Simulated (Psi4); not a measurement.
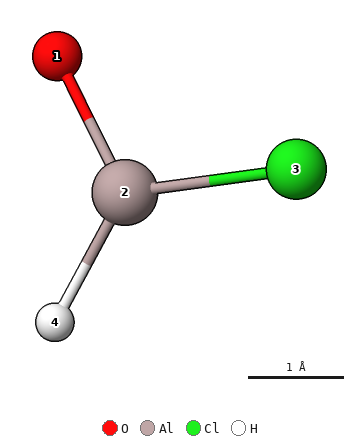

*The input geometry (ball-and-stick view, seen at a tilt; atoms are numbered from 1 in the order of the input). Sticks mark near contacts.*

Bond lengths as drawn: Al–Cl 2.08 Å, Al–H 1.57 Å and Al–O 1.73 Å.

**Energy and gradient calculation of AlHClO**

AlHClO, multiplicity 2, computed with B3LYP/def2-SVPD, UKS (Psi4 1.11).

The geometry comes from this level: PBE0-D4/def2-TZVP.

The input (alclho.py):
```python
import psi4

psi4.set_memory(1600000000)
psi4.set_num_threads(1)
psi4.set_output_file('output.dat', False)

molecule = psi4.geometry("""
0 2
O      0.290600    -1.035900     1.350600
Al     0.118400     0.049000     0.015600
Cl    -1.573200    -0.210600    -1.168800
H      1.219700     1.137300    -0.217800
symmetry c1
""")

psi4.set_options({
    'basis': 'def2-SVPD',
    'reference': 'uks',
    'scf_type': 'df',
    'guess': 'sapgau',
})

E = psi4.gradient("b3lyp")
print('gradient / Eh bohr^-1')
print(E.np.round(6))
for k, v in sorted(psi4.core.scalar_variables().items()):
    print(f'{k:45s} {v:18.10f}')
```

Command:
```bash
python alclho.py
```

What the program printed:
```
Psi4 1.11 release

gradient() will perform analytic gradient computation.

   => Loading Basis Set <=

    Name: DEF2-SVPD
    Role: ORBITAL
    Keyword: BASIS

         ---------------------------------------------------------
                                   SCF
                              UKS Reference
                        1 Threads,   1525 MiB Core
         ---------------------------------------------------------

  ==> Geometry <==

    Molecular point group: c1
    Full point group: C1

    Geometry (in Angstrom), charge = 0, multiplicity = 2:

       Center              X                  Y                   Z               Mass
    ------------   -----------------  -----------------  -----------------  -----------------
         O            0.872477095873    -0.764026327642     1.592103476960    15.994914619570
         AL           0.700277095873     0.320873672358     0.257103476960    26.981538530000
         CL          -0.991322904127     0.061273672358    -0.927296523040    34.968852682000
         H            1.801577095873     1.409173672358     0.023703476960     1.007825032230

  Running in c1 symmetry.

  Rotational constants: A =      0.84195  B =      0.13001  C =      0.11262 [cm^-1]
  Rotational constants: A =  25241.04701  B =   3897.57689  C =   3376.23773 [MHz]
  Nuclear repulsion =  118.890581239465817

  Charge       = 0
  Multiplicity = 2
  Electrons    = 39
  Nalpha       = 20
  Nbeta        = 19

  ==> Algorithm <==

  SCF Algorithm Type is DF.
  DIIS enabled.
  MOM disabled.
  Fractional occupation disabled.
  Guess Type is SAPGAU.
  Energy threshold   = 1.00e-08
  Density threshold  = 1.00e-08
  Integral threshold = 1.00e-12

  ==> Primary Basis <==

  Basis Set: DEF2-SVPD
    Blend: DEF2-SVPD
    Number of shells: 34
    Number of basis functions: 82
    Number of Cartesian functions: 88
    Spherical Harmonics?: true
    Max angular momentum: 2

  ==> DFT Potential <==

   => LibXC <=

    Version 7.1.2

   => Composite Functional: B3LYP <=

    B3LYP Hyb-GGA Exchange-Correlation Functional

    Deriv               =              1
    GGA                 =           TRUE
    Meta                =          FALSE

    Exchange Hybrid     =           TRUE
    MP2 Hybrid          =          FALSE

   => Exchange Functionals <=

    0.0800   Slater exchange
    0.7200         Becke 88

   => Exact (HF) Exchange <=

    0.2000               HF

   => Correlation Functionals <=

    0.1900   Vosko, Wilk & Nusair (VWN5_RPA)
    0.8100   Lee, Yang & Parr

   => LibXC Density Thresholds  <==

    XC_HYB_GGA_XC_B3LYP:  1.00E-15

   => Molecular Quadrature <=

    Radial Scheme          =       TREUTLER
    Pruning Scheme         =           NONE
    Nuclear Scheme         =       TREUTLER

    Blocking Scheme        =         OCTREE
    BS radius alpha        =              1
    Pruning alpha          =              1
    Radial Points          =             75
    Spherical Points       =            302
    Total Points           =          88020
    Total Blocks           =            736
    Max Points             =            255
    Max Functions          =             81
    Weights Tolerance      =       1.00E-15

   => Loading Basis Set <=

    Name: (DEF2-SVPD AUX)
    Role: JKFIT
    Keyword: DF_BASIS_SCF

   => Loading Basis Set <=

    Name: SAP_HELFEM_LARGE
    Role: ORBITAL
    Keyword: SAPGAU_BASIS

  ==> Integral Setup <==

  DFHelper Memory: AOs need 0.020 GiB; user supplied 0.940 GiB.
  SCF_SUBTYPE=INCORE selected. In-core MEM_DF algorithm will be used.
  Using in-core AOs.

  ==> MemDFJK: Density-Fitted J/K Matrices <==

    J tasked:                   Yes
    K tasked:                   Yes
    wK tasked:                   No
    Memory [MiB]:               962
    Algorithm:                 Core
    Schwarz Cutoff:           1E-12
    Mask sparsity (%):       0.8328
    Fitting Condition:        1E-10

   => Auxiliary Basis Set <=

  Basis Set: (DEF2-SVPD AUX)
    Blend: DEF2-UNIVERSAL-JKFIT
    Number of shells: 107
    Number of basis functions: 351
    Number of Cartesian functions: 423
    Spherical Harmonics?: true
    Max angular momentum: 4

  Cached 100.0% of DFT collocation blocks in 0.178 [GiB].

  Minimum eigenvalue in the overlap matrix is 7.9805008577E-04.
  Reciprocal condition number of the overlap matrix is 1.3397414860E-04.
    Using symmetric orthogonalization.

  ==> Pre-Iterations <==

   -------------------------------------------------------
    Irrep   Nso     Nmo     Nalpha   Nbeta   Ndocc  Nsocc
   -------------------------------------------------------
     A         82      82      20      19      19       1
   -------------------------------------------------------
    Total      82      82      20      19      19       1
   -------------------------------------------------------

  ==> Iterations <==

                           Total Energy        Delta E     RMS |[F,P]|

   @DF-UKS iter   1:  -777.58302634316419   -7.77583e+02   1.18861e-02 DIIS/ADIIS
   @DF-UKS iter   2:  -769.10023307955805    8.48279e+00   2.71261e-02 DIIS/ADIIS
   @DF-UKS iter   3:  -777.97393412329086   -8.87370e+00   6.17828e-03 DIIS/ADIIS
   @DF-UKS iter   4:  -778.04417099286229   -7.02369e-02   7.55711e-03 DIIS/ADIIS
   @DF-UKS iter   5:  -778.21290792565458   -1.68737e-01   2.85877e-03 DIIS/ADIIS
   @DF-UKS iter   6:  -778.23839157347504   -2.54836e-02   1.65328e-03 DIIS/ADIIS
   @DF-UKS iter   7:  -778.24801897806958   -9.62740e-03   3.60512e-04 DIIS/ADIIS
   @DF-UKS iter   8:  -778.24863997818056   -6.21000e-04   6.12847e-05 DIIS
   @DF-UKS iter   9:  -778.24867289272117   -3.29145e-05   2.36524e-05 DIIS
   @DF-UKS iter  10:  -778.24868706367647   -1.41710e-05   1.56761e-05 DIIS
   @DF-UKS iter  11:  -778.24869643392969   -9.37025e-06   1.15460e-05 DIIS
   @DF-UKS iter  12:  -778.24870090465652   -4.47073e-06   4.10567e-06 DIIS
   @DF-UKS iter  13:  -778.24870173751458   -8.32858e-07   8.93845e-07 DIIS
   @DF-UKS iter  14:  -778.24870175102399   -1.35094e-08   3.50628e-07 DIIS
   @DF-UKS iter  15:  -778.24870175262220   -1.59821e-09   8.18727e-08 DIIS
   @DF-UKS iter  16:  -778.24870175268381   -6.16183e-11   1.83957e-08 DIIS
   @DF-UKS iter  17:  -778.24870175268688   -3.06954e-12   1.30988e-08 DIIS
   @DF-UKS iter  18:  -778.24870175268734   -4.54747e-13   2.03011e-09 DIIS
  Energy and wave function converged.

  ==> Post-Iterations <==

   Electrons on quadrature grid:
      Nalpha   =   19.9999655113 ; deviation = -3.449e-05
      Nbeta    =   18.9999776556 ; deviation = -2.234e-05
      Ntotal   =   38.9999431669 ; deviation = -5.683e-05

   @Spin Contamination Metric:   3.604239605E-03
   @S^2 Expected:                7.500000000E-01
   @S^2 Observed:                7.536042396E-01
   @S   Expected:                5.000000000E-01
   @S   Observed:                5.000000000E-01

    Orbital Energies [Eh]
    ---------------------

    Alpha Occupied:

       1A   -101.522720     2A    -56.094520     3A    -19.202863
       4A     -9.475985     5A     -7.241313     6A     -7.237241
       7A     -7.236716     8A     -4.193145     9A     -2.752343
      10A     -2.748260    11A     -2.745602    12A     -0.967623
      13A     -0.834238    14A     -0.456930    15A     -0.433920
      16A     -0.395372    17A     -0.370757    18A     -0.366421
      19A     -0.351439    20A     -0.343049

    Alpha Virtual:

      21A     -0.052227    22A     -0.034673    23A      0.012093
      24A      0.020727    25A      0.063786    26A      0.076271
      27A      0.076504    28A      0.083143    29A      0.089843
      30A      0.098756    31A      0.105368    32A      0.123282
      33A      0.140110    34A      0.166002    35A      0.180763
      36A      0.181312    37A      0.190474    38A      0.226789
      39A      0.231673    40A      0.247762    41A      0.263691
      42A      0.275125    43A      0.291292    44A      0.300050
      45A      0.321804    46A      0.359062    47A      0.369750
      48A      0.382862    49A      0.441956    50A      0.480098
      51A      0.488783    52A      0.491746    53A      0.524011
      54A      0.620413    55A      0.633016    56A      0.651402
      57A      0.669979    58A      0.739506    59A      0.768872
      60A      0.771396    61A      0.815527    62A      0.900121
      63A      0.961552    64A      0.964574    65A      0.985874
      66A      1.013073    67A      1.036873    68A      1.117164
      69A      1.137633    70A      1.151764    71A      1.221259
      72A      1.402274    73A      1.428749    74A      1.675714
      75A      1.691227    76A      1.769735    77A      2.084154
      78A      2.742221    79A      2.745263    80A      2.788313
      81A      2.798090    82A      3.043841

    Beta Occupied:

       1A   -101.522534     2A    -56.094729     3A    -19.178619
       4A     -9.475810     5A     -7.240896     6A     -7.237147
       7A     -7.236436     8A     -4.193423     9A     -2.752660
      10A     -2.748525    11A     -2.745921    12A     -0.896118
      13A     -0.832585    14A     -0.450087    15A     -0.383055
      16A     -0.370590    17A     -0.360491    18A     -0.338229
      19A     -0.335649

    Beta Virtual:

      20A     -0.197162    21A     -0.051069    22A     -0.032126
      23A      0.015538    24A      0.022236    25A      0.064072
      26A      0.076641    27A      0.078426    28A      0.083744
      29A      0.091022    30A      0.105997    31A      0.106011
      32A      0.128322    33A      0.141810    34A      0.168414
      35A      0.182047    36A      0.183511    37A      0.195756
      38A      0.230072    39A      0.231992    40A      0.248029
      41A      0.266246    42A      0.275955    43A      0.291507
      44A      0.301103    45A      0.326872    46A      0.358972
      47A      0.373378    48A      0.385855    49A      0.449147
      50A      0.484281    51A      0.493506    52A      0.495745
      53A      0.531243    54A      0.626490    55A      0.634879
      56A      0.651850    57A      0.672249    58A      0.747272
      59A      0.769296    60A      0.775155    61A      0.819919
      62A      0.904190    63A      0.962210    64A      0.965988
      65A      0.986795    66A      1.037035    67A      1.037433
      68A      1.127330    69A      1.141206    70A      1.166303
      71A      1.265087    72A      1.426556    73A      1.434607
      74A      1.694187    75A      1.695085    76A      1.774506
      77A      2.087458    78A      2.811164    79A      2.818658
      80A      2.832644    81A      2.861172    82A      3.076579

    Final Occupation by Irrep:
              A
    DOCC [    19 ]
    SOCC [     1 ]
    NA   [    20 ]
    NB   [    19 ]

  @DF-UKS Final Energy:  -778.24870175268734

   => Energetics <=

    Nuclear Repulsion Energy =            118.8905812394658170
    One-Electron Energy =               -1312.8254475506146264
    Two-Electron Energy =                 460.7075775461020726
    DFT Exchange-Correlation Energy =     -45.0214129876404954
    Empirical Dispersion Energy =           0.0000000000000000
    VV10 Nonlocal Energy =                  0.0000000000000000
    Total Energy =                       -778.2487017526872251

  UHF NO Occupations:
  HONO-2 :   18  A 1.9994188
  HONO-1 :   19  A 1.9993023
  HONO-0 :   20  A 1.0000000
  LUNO+0 :   21  A 0.0006977
  LUNO+1 :   22  A 0.0005812
  LUNO+2 :   23  A 0.0002881
  LUNO+3 :   24  A 0.0002276

Computation Completed

Properties will be evaluated at   0.000000,   0.000000,   0.000000 [a0]

Properties computed using the SCF density matrix

 Multipole Moments:

 ------------------------------------------------------------------------------------
     Multipole            Electronic (a.u.)      Nuclear  (a.u.)        Total (a.u.)
 ------------------------------------------------------------------------------------

 L = 1.  Multiply by 2.5417464519 to convert [e a0] to [Debye]
 Dipole X            :         -1.6801314            1.9511550            0.2710235
 Dipole Y            :         -0.4907446            0.9637097            0.4729651
 Dipole Z            :         -0.9219841            0.6403065           -0.2816776
 Magnitude           :                                                    0.6135895

 ------------------------------------------------------------------------------------

	total time  =          5 seconds =       0.08 minutes

         ------------------------------------------------------------
                                   SCF GRAD
         ------------------------------------------------------------

  ==> Geometry <==

    Molecular point group: c1
    Full point group: C1

    Geometry (in Angstrom), charge = 0, multiplicity = 2:

       Center              X                  Y                   Z               Mass
    ------------   -----------------  -----------------  -----------------  -----------------
         O            0.872477095873    -0.764026327642     1.592103476960    15.994914619570
         AL           0.700277095873     0.320873672358     0.257103476960    26.981538530000
         CL          -0.991322904127     0.061273672358    -0.927296523040    34.968852682000
         H            1.801577095873     1.409173672358     0.023703476960     1.007825032230

  Nuclear repulsion =  118.890581239465817

  ==> Basis Set <==

  Basis Set: DEF2-SVPD
    Blend: DEF2-SVPD
    Number of shells: 34
    Number of basis functions: 82
    Number of Cartesian functions: 88
    Spherical Harmonics?: true
    Max angular momentum: 2

  ==> DFJKGrad: Density-Fitted SCF Gradients <==

    Gradient:                    1
    J tasked:                  Yes
    K tasked:                  Yes
    wK tasked:                  No
    Integrals threads:           1
    Memory [MiB]:             1144
    Schwarz Cutoff:          1E-12
    Fitting Condition:       1E-10

   => Auxiliary Basis Set <=

  Basis Set: (DEF2-SVPD AUX)
    Blend: DEF2-UNIVERSAL-JKFIT
    Number of shells: 107
    Number of basis functions: 351
    Number of Cartesian functions: 423
    Spherical Harmonics?: true
    Max angular momentum: 4

  ==> DFT Potential <==

   => LibXC <=

    Version 7.1.2

   => Composite Functional: B3LYP <=

    B3LYP Hyb-GGA Exchange-Correlation Functional

    Deriv               =              1
    GGA                 =           TRUE
    Meta                =          FALSE

    Exchange Hybrid     =           TRUE
    MP2 Hybrid          =          FALSE

   => Exchange Functionals <=

    0.0800   Slater exchange
    0.7200         Becke 88

   => Exact (HF) Exchange <=

    0.2000               HF

   => Correlation Functionals <=

    0.1900   Vosko, Wilk & Nusair (VWN5_RPA)
    0.8100   Lee, Yang & Parr

   => LibXC Density Thresholds  <==

    XC_HYB_GGA_XC_B3LYP:  1.00E-15

   => Molecular Quadrature <=

    Radial Scheme          =       TREUTLER
    Pruning Scheme         =           NONE
    Nuclear Scheme         =       TREUTLER

    Blocking Scheme        =         OCTREE
    BS radius alpha        =              1
    Pruning alpha          =              1
    Radial Points          =             75
    Spherical Points       =            302
    Total Points           =          88020
    Total Blocks           =            736
    Max Points             =            255
    Max Functions          =             81
    Weights Tolerance      =       1.00E-15

  -Total Gradient:
     Atom            X                  Y                   Z
    ------   -----------------  -----------------  -----------------
       1       -0.001377930898     0.007611574706    -0.009512847898
       2       -0.006933703712    -0.009160960324     0.003990708153
       3        0.007782989293     0.001088702994     0.005565652121
       4        0.000445332239     0.000556338802    -0.000220422861

	total time  =          0 seconds =       0.00 minutes
```

Standard output:
```
gradient / Eh bohr^-1
[[-0.001378  0.007612 -0.009513]
 [-0.006934 -0.009161  0.003991]
 [ 0.007783  0.001089  0.005566]
 [ 0.000445  0.000556 -0.00022 ]]
CURRENT ENERGY                                   -778.2487017527
CURRENT REFERENCE ENERGY                         -778.2487017527
DD SOLVATION ENERGY                                 0.0000000000
DFT FUNCTIONAL TOTAL ENERGY                      -778.2487017527
DFT TOTAL ENERGY                                 -778.2487017527
DFT VV10 ENERGY                                     0.0000000000
DFT XC ENERGY                                     -45.0214129876
GRID ELECTRONS ALPHA                               19.9999655113
GRID ELECTRONS BETA                                18.9999776556
GRID ELECTRONS TOTAL                               38.9999431669
NUCLEAR REPULSION ENERGY                          118.8905812395
ONE-ELECTRON ENERGY                             -1312.8254475506
PCM POLARIZATION ENERGY                             0.0000000000
PE ENERGY                                           0.0000000000
SCF ITERATION ENERGY                             -778.2487017527
SCF ITERATIONS                                     18.0000000000
SCF TOTAL ENERGY                                 -778.2487017527
TWO-ELECTRON ENERGY                               460.7075775461
XC GRID RADIAL POINTS                              75.0000000000
XC GRID SPHERICAL POINTS                          302.0000000000
XC GRID TOTAL POINTS                            88020.0000000000
```

Results in brief:

```json
{"quantity": "outcome", "value": "converged"}
{"quantity": "total energy", "value": "−778.248702 hartree"}
{"quantity": "basis functions", "value": "82"}
{"quantity": "largest force", "value": "0.630 eV/Å"}
{"quantity": "⟨S²⟩", "value": "0.754"}
{"quantity": "dipole moment", "value": "1.56 D"}
{"quantity": "hardware", "value": "1 thread of Intel Xeon (Granite Rapids), 12 GiB of memory available, shared host"}
{"quantity": "wall time", "value": "6 s"}
{"quantity": "peak memory", "value": "0.44 GiB"}
```
